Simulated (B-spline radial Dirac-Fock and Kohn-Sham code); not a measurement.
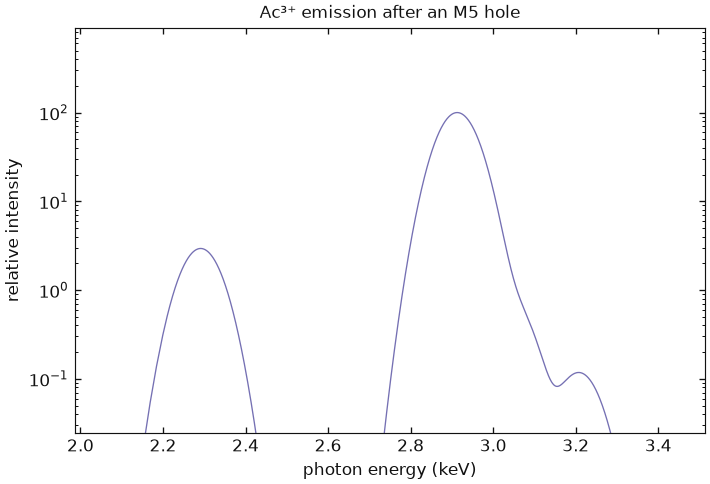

X-ray emission lines that fill an M5 (3d5/2) hole, broadened by a Gaussian of 100 eV full width, as by a silicon detector, on a logarithmic intensity axis. System: actinium in charge state +3 (Ac³⁺), configuration [Rn], inside a Watson sphere of charge −3 and radius 2 Å that stands in for a crystal. Level of theory: independent-particle rates on relativistic LDA orbitals of the hole state (multipoles to L = 3), energies from Dirac–Fock ΔSCF; calculated with a radial B-spline solver.

**Which line is the strongest, where is it and what share of the photons does it carry?**

M5-N7 (Mα1) at 2.9132 keV, 91.7 % of the radiative decays.

**How far apart are M5-N7 (Mα1) and M5-N6 (Mα2), and what is their intensity ratio?**

8.58 eV apart, with M5-N6 at 0.051 of the intensity of M5-N7.

**What are the natural width, lifetime and fluorescence yield of the M5 hole?**

Width 3.37 eV, lifetime 0.195 fs, fluorescence yield 0.0394.
